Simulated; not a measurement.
# Molecular dynamics, with input and output: SnH3ClO (part 1 of 4)

- system: SnH3ClO
- method: RKS PBE0-D4/def2-SVP

It belongs to a series of runs on one base structure; here: dynamics from the start. Figures and captions count atoms from 1; the log counts them from 0 in places.

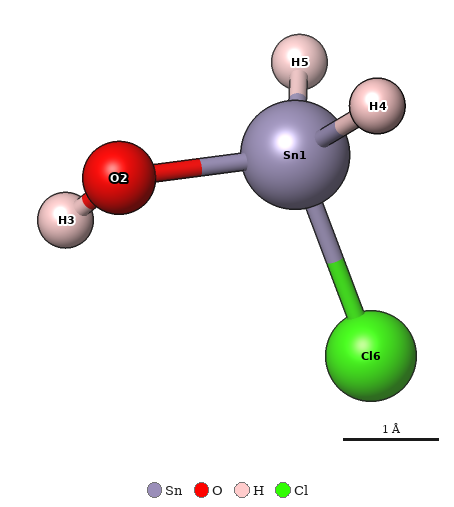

**Figure 1.** The input geometry (ball-and-stick view, seen at a tilt; atoms are numbered from 1 in the order of the input). Sticks mark near contacts.

Input
```yaml
crystal:
  periodic: [false, false, false]
  atoms:
    - { symbol: Sn, position_ang: [0.003558, 0.028615, -0.040867] }
    - { symbol: O, position_ang: [0.017845, -0.074818, 1.931714] }
    - { symbol: H, position_ang: [-0.86126, -0.19783, 2.308701] }
    - { symbol: H, position_ang: [1.641355, -0.057602, -0.487781] }
    - { symbol: H, position_ang: [-0.916782, 1.363448, -0.580639] }
    - { symbol: Cl, position_ang: [-1.108017, -1.890012, -0.835328] }
basis:
  gaussian: { orbitals: def2-SVP }
hamiltonian:
  xc: pbe0
  dispersion: d4
md:
  timestep: 0.5
  n_steps: 250
  ensemble: nve
  temperature: 400.0
  initial_velocities: maxwell_boltzmann
  seed: 935841
  masses: [{ species: H, mass: 2.014 }]
```

Run as:
```bash
dft run input.yaml --threads 2 --pin off --max-ram 3072MiB --backend cpu --events-out ev --progress --plain --runs-dir out
```

Output
```
Engine: dft, x86_64-unknown-linux-gnu
Functional definition: PBE0
  parameter a = 0.25
  parameter kappa = 0.804
  parameter beta = 0.06672455060314922
  exchange = (1 - a)*pbe_x(kappa = kappa, mu = beta*pi^2/3) + a*exact_x
  correlation = pbe_c(beta = beta)
841 factors; integrals over basis functions are off by at most 3.2e-4 eV
mean field evaluation 1: about -20434.4013 eV, gradient 5.0e1 eV
mean field evaluation 2: about -20412.9648 eV, gradient 1.1e2 eV
mean field evaluation 4: about -20439.0887 eV, gradient 5.0e0 eV
mean field evaluation 8: about -20439.1541 eV, gradient 2.9e-2 eV
mean field -20439.15411818 eV, -751.1250596870 hartree, gradient 5.1e-5 eV, S^2 0.000000; 0 other end points of the search recorded, 0 dependent functions left out
the calculation of the forces begins
reference -20439.15414515 eV, -751.1250606781 hartree; 25, 25 occupied and 48, 48 virtual orbitals, 841 factors
md step     0: t =     0.00 fs  T =   400.0 K  F+E_penalty+E_count = -20439.25181865 eV  E_kin = 0.206816 eV  conserved = -20439.04500265 eV  (23 SCF iters)
these checks for a lower state are left out or cut short: starts, cluster_reference, orbital_swaps, neighbouring_geometries, increment
841 factors; integrals over basis functions are off by at most 3.2e-4 eV
mean field evaluation 16: about -20439.1515 eV, gradient 8.0e-4 eV
mean field -20439.15265501 eV, -751.1250059165 hartree, gradient 2.4e-5 eV, S^2 0.000000; 0 other end points of the search recorded, 0 dependent functions left out
the calculation of the forces begins
reference -20439.15268198 eV, -751.1250069075 hartree; 25, 25 occupied and 48, 48 virtual orbitals, 841 factors
md step     1: t =     0.50 fs  T =   397.3 K  F+E_penalty+E_count = -20439.25040839 eV  E_kin = 0.205415 eV  conserved = -20439.04499368 eV  (27 SCF iters)
[... from here on the SCF iterations and repeated set-up lines of each step are left out, up to the last step ...]
md step     2: t =     1.00 fs  T =   389.5 K  F+E_penalty+E_count = -20439.24634291 eV  E_kin = 0.201382 eV  conserved = -20439.04496046 eV  (27 SCF iters)
md step     3: t =     1.50 fs  T =   377.6 K  F+E_penalty+E_count = -20439.24015839 eV  E_kin = 0.195249 eV  conserved = -20439.04490965 eV  (27 SCF iters)
md step     4: t =     2.00 fs  T =   363.2 K  F+E_penalty+E_count = -20439.23266288 eV  E_kin = 0.187810 eV  conserved = -20439.04485300 eV  (27 SCF iters)
md step     5: t =     2.50 fs  T =   348.0 K  F+E_penalty+E_count = -20439.22475362 eV  E_kin = 0.179950 eV  conserved = -20439.04480340 eV  (27 SCF iters)
md step     6: t =     3.00 fs  T =   333.5 K  F+E_penalty+E_count = -20439.21721413 eV  E_kin = 0.172443 eV  conserved = -20439.04477113 eV  (27 SCF iters)
md step     7: t =     3.50 fs  T =   320.7 K  F+E_penalty+E_count = -20439.21055688 eV  E_kin = 0.165797 eV  conserved = -20439.04475989 eV  (22 SCF iters)
md step     8: t =     4.00 fs  T =   309.8 K  F+E_penalty+E_count = -20439.20496549 eV  E_kin = 0.160199 eV  conserved = -20439.04476621 eV  (21 SCF iters)
md step     9: t =     4.50 fs  T =   300.9 K  F+E_penalty+E_count = -20439.20034731 eV  E_kin = 0.155566 eV  conserved = -20439.04478172 eV  (22 SCF iters)
md step    10: t =     5.00 fs  T =   293.3 K  F+E_penalty+E_count = -20439.19646260 eV  E_kin = 0.151666 eV  conserved = -20439.04479698 eV  (22 SCF iters)
md step    11: t =     5.50 fs  T =   286.8 K  F+E_penalty+E_count = -20439.19307087 eV  E_kin = 0.148266 eV  conserved = -20439.04480530 eV  (22 SCF iters)
md step    12: t =     6.00 fs  T =   280.9 K  F+E_penalty+E_count = -20439.19003752 eV  E_kin = 0.145233 eV  conserved = -20439.04480439 eV  (22 SCF iters)
md step    13: t =     6.50 fs  T =   275.8 K  F+E_penalty+E_count = -20439.18737145 eV  E_kin = 0.142575 eV  conserved = -20439.04479641 eV  (22 SCF iters)
md step    14: t =     7.00 fs  T =   271.6 K  F+E_penalty+E_count = -20439.18519368 eV  E_kin = 0.140407 eV  conserved = -20439.04478624 eV  (22 SCF iters)
md step    15: t =     7.50 fs  T =   268.6 K  F+E_penalty+E_count = -20439.18366107 eV  E_kin = 0.138881 eV  conserved = -20439.04477974 eV  (22 SCF iters)
md step    16: t =     8.00 fs  T =   267.1 K  F+E_penalty+E_count = -20439.18287477 eV  E_kin = 0.138093 eV  conserved = -20439.04478164 eV  (27 SCF iters)
md step    17: t =     8.50 fs  T =   266.9 K  F+E_penalty+E_count = -20439.18280260 eV  E_kin = 0.138008 eV  conserved = -20439.04479482 eV  (27 SCF iters)
md step    18: t =     9.00 fs  T =   267.7 K  F+E_penalty+E_count = -20439.18323224 eV  E_kin = 0.138413 eV  conserved = -20439.04481950 eV  (23 SCF iters)
md step    19: t =     9.50 fs  T =   268.7 K  F+E_penalty+E_count = -20439.18376610 eV  E_kin = 0.138913 eV  conserved = -20439.04485319 eV  (27 SCF iters)
md step    20: t =    10.00 fs  T =   268.8 K  F+E_penalty+E_count = -20439.18386023 eV  E_kin = 0.138969 eV  conserved = -20439.04489118 eV  (27 SCF iters)
md step    21: t =    10.50 fs  T =   266.9 K  F+E_penalty+E_count = -20439.18290290 eV  E_kin = 0.137976 eV  conserved = -20439.04492653 eV  (27 SCF iters)
md step    22: t =    11.00 fs  T =   261.8 K  F+E_penalty+E_count = -20439.18032562 eV  E_kin = 0.135374 eV  conserved = -20439.04495145 eV  (27 SCF iters)
md step    23: t =    11.50 fs  T =   252.9 K  F+E_penalty+E_count = -20439.17572798 eV  E_kin = 0.130769 eV  conserved = -20439.04495871 eV  (27 SCF iters)
md step    24: t =    12.00 fs  T =   239.9 K  F+E_penalty+E_count = -20439.16899143 eV  E_kin = 0.124048 eV  conserved = -20439.04494378 eV  (27 SCF iters)
md step    25: t =    12.50 fs  T =   223.3 K  F+E_penalty+E_count = -20439.16034921 eV  E_kin = 0.115442 eV  conserved = -20439.04490680 eV  (27 SCF iters)
md step    26: t =    13.00 fs  T =   204.1 K  F+E_penalty+E_count = -20439.15038169 eV  E_kin = 0.105528 eV  conserved = -20439.04485370 eV  (27 SCF iters)
md step    27: t =    13.50 fs  T =   184.0 K  F+E_penalty+E_count = -20439.13992081 eV  E_kin = 0.095125 eV  conserved = -20439.04479556 eV  (27 SCF iters)
md step    28: t =    14.00 fs  T =   164.6 K  F+E_penalty+E_count = -20439.12987616 eV  E_kin = 0.085131 eV  conserved = -20439.04474564 eV  (21 SCF iters)
md step    29: t =    14.50 fs  T =   147.6 K  F+E_penalty+E_count = -20439.12102877 eV  E_kin = 0.076314 eV  conserved = -20439.04471501 eV  (22 SCF iters)
md step    30: t =    15.00 fs  T =   133.7 K  F+E_penalty+E_count = -20439.11385985 eV  E_kin = 0.069151 eV  conserved = -20439.04470853 eV  (22 SCF iters)
md step    31: t =    15.50 fs  T =   123.3 K  F+E_penalty+E_count = -20439.10847552 eV  E_kin = 0.063752 eV  conserved = -20439.04472316 eV  (22 SCF iters)
md step    32: t =    16.00 fs  T =   115.9 K  F+E_penalty+E_count = -20439.10465258 eV  E_kin = 0.059903 eV  conserved = -20439.04474955 eV  (22 SCF iters)
md step    33: t =    16.50 fs  T =   110.6 K  F+E_penalty+E_count = -20439.10198202 eV  E_kin = 0.057206 eV  conserved = -20439.04477597 eV  (22 SCF iters)
md step    34: t =    17.00 fs  T =   106.9 K  F+E_penalty+E_count = -20439.10005024 eV  E_kin = 0.055258 eV  conserved = -20439.04479272 eV  (22 SCF iters)
md step    35: t =    17.50 fs  T =   104.0 K  F+E_penalty+E_count = -20439.09859109 eV  E_kin = 0.053796 eV  conserved = -20439.04479502 eV  (22 SCF iters)
md step    36: t =    18.00 fs  T =   102.1 K  F+E_penalty+E_count = -20439.09756273 eV  E_kin = 0.052779 eV  conserved = -20439.04478372 eV  (22 SCF iters)
md step    37: t =    18.50 fs  T =   101.3 K  F+E_penalty+E_count = -20439.09713721 eV  E_kin = 0.052373 eV  conserved = -20439.04476410 eV  (25 SCF iters)
md step    38: t =    19.00 fs  T =   102.3 K  F+E_penalty+E_count = -20439.09761989 eV  E_kin = 0.052876 eV  conserved = -20439.04474368 eV  (22 SCF iters)
md step    39: t =    19.50 fs  T =   105.6 K  F+E_penalty+E_count = -20439.09933170 eV  E_kin = 0.054602 eV  conserved = -20439.04473005 eV  (22 SCF iters)
md step    40: t =    20.00 fs  T =   111.7 K  F+E_penalty+E_count = -20439.10248871 eV  E_kin = 0.057760 eV  conserved = -20439.04472916 eV  (22 SCF iters)
md step    41: t =    20.50 fs  T =   120.6 K  F+E_penalty+E_count = -20439.10710699 eV  E_kin = 0.062363 eV  conserved = -20439.04474424 eV  (22 SCF iters)
md step    42: t =    21.00 fs  T =   131.9 K  F+E_penalty+E_count = -20439.11295078 eV  E_kin = 0.068175 eV  conserved = -20439.04477549 eV  (28 SCF iters)
md step    43: t =    21.50 fs  T =   144.5 K  F+E_penalty+E_count = -20439.11953194 eV  E_kin = 0.074713 eV  conserved = -20439.04481909 eV  (28 SCF iters)
md step    44: t =    22.00 fs  T =   157.2 K  F+E_penalty+E_count = -20439.12616536 eV  E_kin = 0.081296 eV  conserved = -20439.04486894 eV  (27 SCF iters)
md step    45: t =    22.50 fs  T =   168.6 K  F+E_penalty+E_count = -20439.13206983 eV  E_kin = 0.087153 eV  conserved = -20439.04491650 eV  (27 SCF iters)
md step    46: t =    23.00 fs  T =   177.1 K  F+E_penalty+E_count = -20439.13650417 eV  E_kin = 0.091552 eV  conserved = -20439.04495255 eV  (27 SCF iters)
md step    47: t =    23.50 fs  T =   181.7 K  F+E_penalty+E_count = -20439.13891332 eV  E_kin = 0.093944 eV  conserved = -20439.04496899 eV  (27 SCF iters)
md step    48: t =    24.00 fs  T =   182.0 K  F+E_penalty+E_count = -20439.13905350 eV  E_kin = 0.094092 eV  conserved = -20439.04496144 eV  (27 SCF iters)
md step    49: t =    24.50 fs  T =   178.2 K  F+E_penalty+E_count = -20439.13705967 eV  E_kin = 0.092129 eV  conserved = -20439.04493078 eV  (27 SCF iters)
md step    50: t =    25.00 fs  T =   171.3 K  F+E_penalty+E_count = -20439.13342854 eV  E_kin = 0.088545 eV  conserved = -20439.04488385 eV  (27 SCF iters)
md step    51: t =    25.50 fs  T =   162.6 K  F+E_penalty+E_count = -20439.12890949 eV  E_kin = 0.084077 eV  conserved = -20439.04483204 eV  (27 SCF iters)
md step    52: t =    26.00 fs  T =   153.8 K  F+E_penalty+E_count = -20439.12432806 eV  E_kin = 0.079541 eV  conserved = -20439.04478736 eV  (27 SCF iters)
md step    53: t =    26.50 fs  T =   146.3 K  F+E_penalty+E_count = -20439.12039686 eV  E_kin = 0.075638 eV  conserved = -20439.04475894 eV  (27 SCF iters)
md step    54: t =    27.00 fs  T =   140.9 K  F+E_penalty+E_count = -20439.11757559 eV  E_kin = 0.072826 eV  conserved = -20439.04474958 eV  (27 SCF iters)
md step    55: t =    27.50 fs  T =   137.8 K  F+E_penalty+E_count = -20439.11602661 eV  E_kin = 0.071271 eV  conserved = -20439.04475549 eV  (21 SCF iters)
md step    56: t =    28.00 fs  T =   137.1 K  F+E_penalty+E_count = -20439.11567126 eV  E_kin = 0.070902 eV  conserved = -20439.04476886 eV  (21 SCF iters)
md step    57: t =    28.50 fs  T =   138.3 K  F+E_penalty+E_count = -20439.11631036 eV  E_kin = 0.071529 eV  conserved = -20439.04478109 eV  (24 SCF iters)
md step    58: t =    29.00 fs  T =   141.1 K  F+E_penalty+E_count = -20439.11775492 eV  E_kin = 0.072968 eV  conserved = -20439.04478695 eV  (22 SCF iters)
md step    59: t =    29.50 fs  T =   145.3 K  F+E_penalty+E_count = -20439.11991352 eV  E_kin = 0.075129 eV  conserved = -20439.04478494 eV  (22 SCF iters)
md step    60: t =    30.00 fs  T =   150.9 K  F+E_penalty+E_count = -20439.12281599 eV  E_kin = 0.078038 eV  conserved = -20439.04477763 eV  (22 SCF iters)
md step    61: t =    30.50 fs  T =   158.2 K  F+E_penalty+E_count = -20439.12657510 eV  E_kin = 0.081805 eV  conserved = -20439.04476990 eV  (22 SCF iters)
md step    62: t =    31.00 fs  T =   167.4 K  F+E_penalty+E_count = -20439.13131073 eV  E_kin = 0.086544 eV  conserved = -20439.04476706 eV  (22 SCF iters)
md step    63: t =    31.50 fs  T =   178.5 K  F+E_penalty+E_count = -20439.13706536 eV  E_kin = 0.092292 eV  conserved = -20439.04477335 eV  (22 SCF iters)
md step    64: t =    32.00 fs  T =   191.4 K  F+E_penalty+E_count = -20439.14373542 eV  E_kin = 0.098944 eV  conserved = -20439.04479101 eV  (27 SCF iters)
md step    65: t =    32.50 fs  T =   205.4 K  F+E_penalty+E_count = -20439.15103437 eV  E_kin = 0.106215 eV  conserved = -20439.04481983 eV  (27 SCF iters)
md step    66: t =    33.00 fs  T =   219.8 K  F+E_penalty+E_count = -20439.15849480 eV  E_kin = 0.113638 eV  conserved = -20439.04485708 eV  (27 SCF iters)
md step    67: t =    33.50 fs  T =   233.3 K  F+E_penalty+E_count = -20439.16551100 eV  E_kin = 0.120613 eV  conserved = -20439.04489813 eV  (27 SCF iters)
md step    68: t =    34.00 fs  T =   244.6 K  F+E_penalty+E_count = -20439.17141690 eV  E_kin = 0.126481 eV  conserved = -20439.04493639 eV  (27 SCF iters)
md step    69: t =    34.50 fs  T =   252.6 K  F+E_penalty+E_count = -20439.17559216 eV  E_kin = 0.130628 eV  conserved = -20439.04496440 eV  (27 SCF iters)
md step    70: t =    35.00 fs  T =   256.5 K  F+E_penalty+E_count = -20439.17758083 eV  E_kin = 0.132605 eV  conserved = -20439.04497537 eV  (27 SCF iters)
md step    71: t =    35.50 fs  T =   255.8 K  F+E_penalty+E_count = -20439.17719937 eV  E_kin = 0.132235 eV  conserved = -20439.04496484 eV  (27 SCF iters)
md step    72: t =    36.00 fs  T =   250.8 K  F+E_penalty+E_count = -20439.17460620 eV  E_kin = 0.129674 eV  conserved = -20439.04493251 eV  (28 SCF iters)
md step    73: t =    36.50 fs  T =   242.6 K  F+E_penalty+E_count = -20439.17030405 eV  E_kin = 0.125421 eV  conserved = -20439.04488342 eV  (27 SCF iters)
md step    74: t =    37.00 fs  T =   232.5 K  F+E_penalty+E_count = -20439.16505877 eV  E_kin = 0.120231 eV  conserved = -20439.04482752 eV  (28 SCF iters)
md step    75: t =    37.50 fs  T =   222.4 K  F+E_penalty+E_count = -20439.15974275 eV  E_kin = 0.114965 eV  conserved = -20439.04477725 eV  (28 SCF iters)
md step    76: t =    38.00 fs  T =   213.5 K  F+E_penalty+E_count = -20439.15514096 eV  E_kin = 0.110397 eV  conserved = -20439.04474365 eV  (25 SCF iters)
md step    77: t =    38.50 fs  T =   207.0 K  F+E_penalty+E_count = -20439.15177985 eV  E_kin = 0.107047 eV  conserved = -20439.04473256 eV  (22 SCF iters)
md step    78: t =    39.00 fs  T =   203.3 K  F+E_penalty+E_count = -20439.14983728 eV  E_kin = 0.105095 eV  conserved = -20439.04474252 eV  (22 SCF iters)
md step    79: t =    39.50 fs  T =   201.9 K  F+E_penalty+E_count = -20439.14916412 eV  E_kin = 0.104398 eV  conserved = -20439.04476581 eV  (23 SCF iters)
md step    80: t =    40.00 fs  T =   202.3 K  F+E_penalty+E_count = -20439.14940341 eV  E_kin = 0.104612 eV  conserved = -20439.04479145 eV  (23 SCF iters)
md step    81: t =    40.50 fs  T =   203.8 K  F+E_penalty+E_count = -20439.15015807 eV  E_kin = 0.105348 eV  conserved = -20439.04480968 eV  (23 SCF iters)
md step    82: t =    41.00 fs  T =   205.6 K  F+E_penalty+E_count = -20439.15114361 eV  E_kin = 0.106329 eV  conserved = -20439.04481479 eV  (23 SCF iters)
md step    83: t =    41.50 fs  T =   207.9 K  F+E_penalty+E_count = -20439.15227885 eV  E_kin = 0.107472 eV  conserved = -20439.04480636 eV  (23 SCF iters)
md step    84: t =    42.00 fs  T =   210.6 K  F+E_penalty+E_count = -20439.15369527 eV  E_kin = 0.108907 eV  conserved = -20439.04478841 eV  (23 SCF iters)
md step    85: t =    42.50 fs  T =   214.5 K  F+E_penalty+E_count = -20439.15567544 eV  E_kin = 0.110908 eV  conserved = -20439.04476766 eV  (23 SCF iters)
md step    86: t =    43.00 fs  T =   220.1 K  F+E_penalty+E_count = -20439.15854775 eV  E_kin = 0.113796 eV  conserved = -20439.04475149 eV  (22 SCF iters)
md step    87: t =    43.50 fs  T =   227.9 K  F+E_penalty+E_count = -20439.16256964 eV  E_kin = 0.117823 eV  conserved = -20439.04474616 eV  (22 SCF iters)
md step    88: t =    44.00 fs  T =   238.0 K  F+E_penalty+E_count = -20439.16782723 eV  E_kin = 0.123072 eV  conserved = -20439.04475566 eV  (28 SCF iters)
md step    89: t =    44.50 fs  T =   250.3 K  F+E_penalty+E_count = -20439.17417080 eV  E_kin = 0.129390 eV  conserved = -20439.04478115 eV  (28 SCF iters)
md step    90: t =    45.00 fs  T =   263.8 K  F+E_penalty+E_count = -20439.18119709 eV  E_kin = 0.136377 eV  conserved = -20439.04482040 eV  (28 SCF iters)
md step    91: t =    45.50 fs  T =   277.4 K  F+E_penalty+E_count = -20439.18828335 eV  E_kin = 0.143415 eV  conserved = -20439.04486828 eV  (27 SCF iters)
md step    92: t =    46.00 fs  T =   289.6 K  F+E_penalty+E_count = -20439.19466986 eV  E_kin = 0.149753 eV  conserved = -20439.04491731 eV  (27 SCF iters)
md step    93: t =    46.50 fs  T =   299.1 K  F+E_penalty+E_count = -20439.19958129 eV  E_kin = 0.154623 eV  conserved = -20439.04495849 eV  (27 SCF iters)
md step    94: t =    47.00 fs  T =   304.4 K  F+E_penalty+E_count = -20439.20236878 eV  E_kin = 0.157386 eV  conserved = -20439.04498323 eV  (27 SCF iters)
md step    95: t =    47.50 fs  T =   304.9 K  F+E_penalty+E_count = -20439.20264424 eV  E_kin = 0.157659 eV  conserved = -20439.04498560 eV  (27 SCF iters)
md step    96: t =    48.00 fs  T =   300.6 K  F+E_penalty+E_count = -20439.20037228 eV  E_kin = 0.155408 eV  conserved = -20439.04496424 eV  (27 SCF iters)
md step    97: t =    48.50 fs  T =   292.0 K  F+E_penalty+E_count = -20439.19588815 eV  E_kin = 0.150964 eV  conserved = -20439.04492373 eV  (25 SCF iters)
md step    98: t =    49.00 fs  T =   280.3 K  F+E_penalty+E_count = -20439.18982497 eV  E_kin = 0.144951 eV  conserved = -20439.04487416 eV  (27 SCF iters)
md step    99: t =    49.50 fs  T =   267.2 K  F+E_penalty+E_count = -20439.18296083 eV  E_kin = 0.138134 eV  conserved = -20439.04482730 eV  (27 SCF iters)
md step   100: t =    50.00 fs  T =   253.8 K  F+E_penalty+E_count = -20439.17603271 eV  E_kin = 0.131239 eV  conserved = -20439.04479352 eV  (27 SCF iters)
md step   101: t =    50.50 fs  T =   241.4 K  F+E_penalty+E_count = -20439.16957684 eV  E_kin = 0.124799 eV  conserved = -20439.04477789 eV  (27 SCF iters)
md step   102: t =    51.00 fs  T =   230.3 K  F+E_penalty+E_count = -20439.16385163 eV  E_kin = 0.119073 eV  conserved = -20439.04477864 eV  (27 SCF iters)
md step   103: t =    51.50 fs  T =   220.6 K  F+E_penalty+E_count = -20439.15886438 eV  E_kin = 0.114076 eV  conserved = -20439.04478865 eV  (27 SCF iters)
md step   104: t =    52.00 fs  T =   212.1 K  F+E_penalty+E_count = -20439.15447893 eV  E_kin = 0.109680 eV  conserved = -20439.04479905 eV  (27 SCF iters)
md step   105: t =    52.50 fs  T =   204.5 K  F+E_penalty+E_count = -20439.15055104 eV  E_kin = 0.105748 eV  conserved = -20439.04480296 eV  (27 SCF iters)
md step   106: t =    53.00 fs  T =   197.7 K  F+E_penalty+E_count = -20439.14703464 eV  E_kin = 0.102237 eV  conserved = -20439.04479781 eV  (27 SCF iters)
md step   107: t =    53.50 fs  T =   191.9 K  F+E_penalty+E_count = -20439.14402358 eV  E_kin = 0.099238 eV  conserved = -20439.04478542 eV  (23 SCF iters)
md step   108: t =    54.00 fs  T =   187.5 K  F+E_penalty+E_count = -20439.14172400 eV  E_kin = 0.096953 eV  conserved = -20439.04477078 eV  (23 SCF iters)
md step   109: t =    54.50 fs  T =   184.9 K  F+E_penalty+E_count = -20439.14037657 eV  E_kin = 0.095617 eV  conserved = -20439.04476000 eV  (23 SCF iters)
md step   110: t =    55.00 fs  T =   184.5 K  F+E_penalty+E_count = -20439.14015923 eV  E_kin = 0.095401 eV  conserved = -20439.04475851 eV  (23 SCF iters)
md step   111: t =    55.50 fs  T =   186.3 K  F+E_penalty+E_count = -20439.14109969 eV  E_kin = 0.096330 eV  conserved = -20439.04476983 eV  (22 SCF iters)
md step   112: t =    56.00 fs  T =   190.0 K  F+E_penalty+E_count = -20439.14301836 eV  E_kin = 0.098224 eV  conserved = -20439.04479465 eV  (31 SCF iters)
md step   113: t =    56.50 fs  T =   194.7 K  F+E_penalty+E_count = -20439.14551447 eV  E_kin = 0.100683 eV  conserved = -20439.04483110 eV  (31 SCF iters)
md step   114: t =    57.00 fs  T =   199.4 K  F+E_penalty+E_count = -20439.14799752 eV  E_kin = 0.103123 eV  conserved = -20439.04487436 eV  (31 SCF iters)
md step   115: t =    57.50 fs  T =   202.8 K  F+E_penalty+E_count = -20439.14976388 eV  E_kin = 0.104846 eV  conserved = -20439.04491772 eV  (31 SCF iters)
md step   116: t =    58.00 fs  T =   203.4 K  F+E_penalty+E_count = -20439.15010846 eV  E_kin = 0.105156 eV  conserved = -20439.04495281 eV  (26 SCF iters)
md step   117: t =    58.50 fs  T =   200.2 K  F+E_penalty+E_count = -20439.14845818 eV  E_kin = 0.103487 eV  conserved = -20439.04497152 eV  (31 SCF iters)
md step   118: t =    59.00 fs  T =   192.5 K  F+E_penalty+E_count = -20439.14450164 eV  E_kin = 0.099534 eV  conserved = -20439.04496783 eV  (31 SCF iters)
```

Run time: the PBE0-D4/def2-SVP dynamics run behind this (6 atoms in its input) took 3.5 min on 2 threads of Intel Xeon 6975P-C (Granite Rapids), with a peak memory of 0.16 GiB. The host was shared, so the time is rough. The program was a development build.
